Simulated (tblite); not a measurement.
# Saddle-point search of C₄H₇NO₃Si

System: C₄H₇NO₃Si, SMILES C=C(NC=O)C(=O)O[SiH3].
Method: GFN2-xTB saddle search (eigenvector following) and harmonic vibrations, gas phase (tblite 0.8.0).

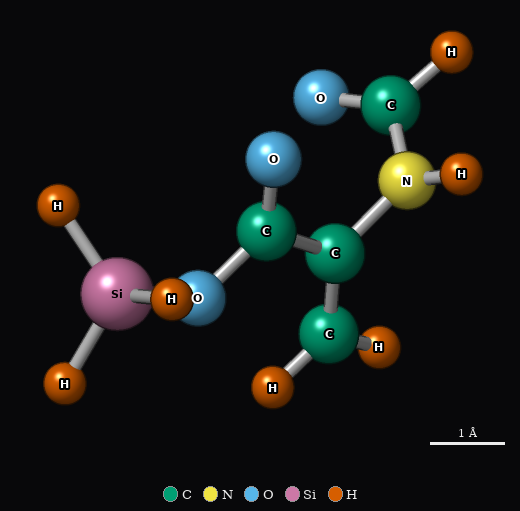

Figure 1. The input geometry (ball-and-stick view, seen at a tilt).

**Results in brief**

- outcome: converged
- total energy: −789.6309 eV
- point group: C1
- hardware: 1 CPU thread, shared host
- wall time: 7.1 s
- peak memory: 0.2 GiB

**Input file**
```
{"job": {"xc": "GFN2-xTB", "basis": "xTB", "kind": "saddle"}, "charge": 0, "multiplicity": 1}
C     -0.599699     0.211174    -1.836557
C     -0.742590     0.240693    -0.517695
N     -2.023678     0.289466     0.096130
C     -2.707805    -0.838704     0.409146
O     -2.401009    -1.953894     0.087994
C      0.413235     0.191547     0.428779
O      0.283615     0.249163     1.625489
O      1.587695     0.096540    -0.166453
Si     3.032289     0.128092     0.666059
H      0.376652     0.153595    -2.283642
H     -1.454888     0.245250    -2.489435
H     -2.280805     1.152483     0.550144
H     -3.627296    -0.602950     0.976872
H      3.912524    -0.000493    -0.486385
H      3.128094     1.420893     1.335794
H      3.103665    -0.982857     1.603760
```

The first line tells a small driver script what to run in tblite; the rest is the geometry in Å.

Command:
```bash
OMP_NUM_THREADS=1 python <driver script> task.json out
```

**The program's output**
```
step      E/eV     max force
  0    -789.64201   0.0948
  1    -789.64011   0.1062
  2    -789.63581   0.2331
  3    -789.63900   0.0572
  4    -789.63693   0.0784
  5    -789.63510   0.0953
  6    -789.63363   0.0720
  7    -789.63184   0.1407
  8    -789.63298   0.0427
  9    -789.63216   0.0542
 10    -789.63154   0.0610
 11    -789.63114   0.0460
 12    -789.63077   0.0906
 13    -789.63101   0.0258
 14    -789.63090   0.0332
 15    -789.63093   0.0232
 16    -789.63093   0.0000
lowest wavenumbers (cm-1): -82.6 45.0 76.6 85.0 123.2 133.7
```

**Trajectory as extended XYZ (Å, eV, eV/Å), 7 of the 12 frames kept, from step=0 to step=16**
```
16
Properties=species:S:1:pos:R:3:forces:R:3 step=0 energy=-789.64201
C    -0.5997    0.2112   -1.8366    0.0010   0.0020  -0.0200
C    -0.7426    0.2407   -0.5177   -0.0060  -0.0020   0.0070
N    -2.0237    0.2895    0.0961   -0.0020   0.0080  -0.0030
C    -2.7078   -0.8387    0.4091    0.0030  -0.0100  -0.0110
O    -2.4010   -1.9539    0.0880   -0.0030   0.0050  -0.0460
C     0.4132    0.1915    0.4288   -0.0050   0.0130  -0.0160
O     0.2836    0.2492    1.6255   -0.0170   0.0430   0.0070
O     1.5877    0.0965   -0.1665   -0.0040   0.0150   0.0030
Si    3.0323    0.1281    0.6661   -0.0030   0.0020   0.0030
H     0.3767    0.1536   -2.2836   -0.0030  -0.0230  -0.0020
H    -1.4549    0.2452   -2.4894    0.0050  -0.0390  -0.0080
H    -2.2808    1.1525    0.5501    0.0550   0.0050   0.0770
H    -3.6273   -0.6029    0.9769    0.0080  -0.0110   0.0080
H     3.9125   -0.0005   -0.4864   -0.0080  -0.0020  -0.0040
H     3.1281    1.4209    1.3358    0.0060  -0.0020   0.0120
H     3.1037   -0.9829    1.6038   -0.0250  -0.0070  -0.0050
16
Properties=species:S:1:pos:R:3:forces:R:3 step=2 energy=-789.63581
C    -0.6033    0.2718   -1.8784    0.0010  -0.0090   0.0040
C    -0.7595    0.2744   -0.5609   -0.0170   0.0000   0.0060
N    -2.0424    0.2873    0.0547   -0.0470  -0.1580   0.0280
C    -2.6206   -0.8730    0.4714    0.0920  -0.0260  -0.0720
O    -2.2383   -1.9809    0.2008   -0.0530   0.2270   0.0020
C     0.3857    0.2330    0.3981    0.0100   0.0170   0.0220
O     0.2395    0.3294    1.5913    0.0110   0.0230  -0.0420
O     1.5648    0.0998   -0.1782   -0.0020   0.0120   0.0180
Si    2.9933    0.0827    0.6832    0.0000  -0.0110   0.0040
H     0.3803    0.2418   -2.3135   -0.0150  -0.0120   0.0040
H    -1.4494    0.2969   -2.5432   -0.0030  -0.0230   0.0030
H    -2.3247    1.1531    0.4908    0.0190  -0.0420   0.0380
H    -3.5346   -0.6765    1.0626    0.0250  -0.0030  -0.0140
H     3.8862   -0.1043   -0.4528   -0.0140   0.0020   0.0190
H     3.1351    1.3814    1.3350    0.0050  -0.0160   0.0040
H     2.9879   -1.0169    1.6389   -0.0130   0.0190  -0.0240
16
Properties=species:S:1:pos:R:3:forces:R:3 step=5 energy=-789.63510
C    -0.6061    0.2817   -1.8901   -0.0020  -0.0090   0.0020
C    -0.7633    0.2798   -0.5731   -0.0060   0.0030   0.0030
N    -2.0455    0.2854    0.0441   -0.0140  -0.0330   0.0190
C    -2.5959   -0.8749    0.4887    0.0300  -0.0200  -0.0320
O    -2.1957   -1.9781    0.2310   -0.0280   0.0900  -0.0140
C     0.3806    0.2397    0.3876    0.0050   0.0150   0.0080
O     0.2318    0.3425    1.5798    0.0080   0.0220  -0.0170
O     1.5604    0.1006   -0.1844    0.0020   0.0110   0.0050
Si    2.9813    0.0727    0.6891   -0.0010  -0.0040   0.0020
H     0.3781    0.2569   -2.3238   -0.0100  -0.0100   0.0010
H    -1.4513    0.3049   -2.5561   -0.0050  -0.0200   0.0040
H    -2.3351    1.1526    0.4735    0.0200  -0.0370   0.0210
H    -3.5064   -0.6855    1.0870    0.0080  -0.0060  -0.0070
H     3.8815   -0.1134   -0.4404   -0.0030   0.0000   0.0090
H     3.1255    1.3664    1.3490    0.0060  -0.0080   0.0060
H     2.9600   -1.0312    1.6381   -0.0110   0.0050  -0.0110
16
Properties=species:S:1:pos:R:3:forces:R:3 step=8 energy=-789.63298
C    -0.6108    0.3025   -1.9017   -0.0020  -0.0070   0.0000
C    -0.7679    0.2909   -0.5849   -0.0020   0.0030   0.0020
N    -2.0500    0.2782    0.0327   -0.0040  -0.0080   0.0110
C    -2.5616   -0.8847    0.5122    0.0110  -0.0110  -0.0160
O    -2.1258   -1.9804    0.2833   -0.0160   0.0370  -0.0140
C     0.3759    0.2588    0.3765    0.0030   0.0110   0.0030
O     0.2269    0.3804    1.5668    0.0050   0.0160  -0.0070
O     1.5551    0.1044   -0.1917    0.0010   0.0080   0.0010
Si    2.9675    0.0534    0.6954   -0.0010  -0.0010   0.0020
H     0.3734    0.2925   -2.3356   -0.0050  -0.0070  -0.0010
H    -1.4564    0.3192   -2.5675   -0.0040  -0.0140   0.0020
H    -2.3693    1.1486    0.4323    0.0140  -0.0180   0.0160
H    -3.4768   -0.7089    1.1071    0.0040  -0.0040  -0.0040
H     3.8753   -0.1450   -0.4256    0.0000   0.0000   0.0040
H     3.1288    1.3423    1.3602    0.0040  -0.0040   0.0060
H     2.9156   -1.0523    1.6404   -0.0080   0.0000  -0.0050
16
Properties=species:S:1:pos:R:3:forces:R:3 step=10 energy=-789.63154
C    -0.6158    0.3209   -1.9137    0.0000  -0.0040   0.0000
C    -0.7720    0.3015   -0.5971   -0.0040   0.0020   0.0030
N    -2.0533    0.2712    0.0217   -0.0080  -0.0080   0.0170
C    -2.5272   -0.8925    0.5370    0.0190  -0.0170  -0.0180
O    -2.0569   -1.9800    0.3377   -0.0210   0.0570  -0.0050
C     0.3718    0.2778    0.3647    0.0020   0.0070   0.0050
O     0.2226    0.4163    1.5533    0.0040   0.0090  -0.0090
O     1.5508    0.1109   -0.1997    0.0020   0.0050   0.0040
Si    2.9536    0.0348    0.7019   -0.0030  -0.0020   0.0010
H     0.3681    0.3252   -2.3484   -0.0050  -0.0050   0.0000
H    -1.4620    0.3300   -2.5791   -0.0020  -0.0090   0.0020
H    -2.4036    1.1444    0.3884    0.0140  -0.0300   0.0040
H    -3.4469   -0.7291    1.1284    0.0050  -0.0040  -0.0040
H     3.8704   -0.1685   -0.4107   -0.0010   0.0000   0.0020
H     3.1292    1.3152    1.3793    0.0020  -0.0040   0.0030
H     2.8713   -1.0782    1.6363   -0.0050   0.0020  -0.0050
16
Properties=species:S:1:pos:R:3:forces:R:3 step=13 energy=-789.63101
C    -0.6195    0.3350   -1.9216    0.0000  -0.0020   0.0000
C    -0.7749    0.3095   -0.6050   -0.0010   0.0010   0.0010
N    -2.0554    0.2648    0.0143   -0.0030   0.0000   0.0070
C    -2.5012   -0.8976    0.5550    0.0080  -0.0090  -0.0070
O    -2.0030   -1.9765    0.3798   -0.0090   0.0240  -0.0030
C     0.3689    0.2933    0.3571    0.0010   0.0040   0.0020
O     0.2198    0.4460    1.5438    0.0010   0.0040  -0.0040
O     1.5475    0.1161   -0.2046    0.0010   0.0030   0.0010
Si    2.9433    0.0202    0.7063   -0.0010  -0.0010   0.0010
H     0.3640    0.3508   -2.3567   -0.0020  -0.0020   0.0000
H    -1.4662    0.3376   -2.5865   -0.0010  -0.0040   0.0010
H    -2.4330    1.1377    0.3522    0.0070  -0.0140   0.0020
H    -3.4258   -0.7449    1.1415    0.0020  -0.0020  -0.0020
H     3.8656   -0.1875   -0.4011    0.0000   0.0000   0.0010
H     3.1317    1.2934    1.3933    0.0010  -0.0020   0.0020
H     2.8384   -1.0978    1.6321   -0.0030   0.0000  -0.0020
16
Properties=species:S:1:pos:R:3:forces:R:3 step=16 energy=-789.63093
C    -0.6237    0.3458   -1.9300    0.0000   0.0000   0.0000
C    -0.7778    0.3181   -0.6134    0.0000   0.0000   0.0000
N    -2.0568    0.2594    0.0074    0.0000   0.0000   0.0000
C    -2.4747   -0.9012    0.5725    0.0000   0.0000   0.0000
O    -1.9498   -1.9706    0.4190    0.0000   0.0000   0.0000
C     0.3661    0.3115    0.3489    0.0000   0.0000   0.0000
O     0.2167    0.4783    1.5336    0.0000   0.0000   0.0000
O     1.5445    0.1247   -0.2096    0.0000   0.0000   0.0000
Si    2.9325    0.0057    0.7110    0.0000   0.0000   0.0000
H     0.3590    0.3724   -2.3661    0.0000   0.0000   0.0000
H    -1.4710    0.3395   -2.5941    0.0000   0.0000   0.0000
H    -2.4594    1.1301    0.3197    0.0000   0.0000   0.0000
H    -3.4030   -0.7596    1.1556    0.0000   0.0000   0.0000
H     3.8610   -0.2009   -0.3913    0.0000   0.0000   0.0000
H     3.1327    1.2681    1.4143    0.0000   0.0000   0.0000
H     2.8037   -1.1214    1.6225    0.0000   0.0000   0.0000
```

Hardware used: one thread of Intel Xeon Platinum 8581C. The machine was shared with other jobs.
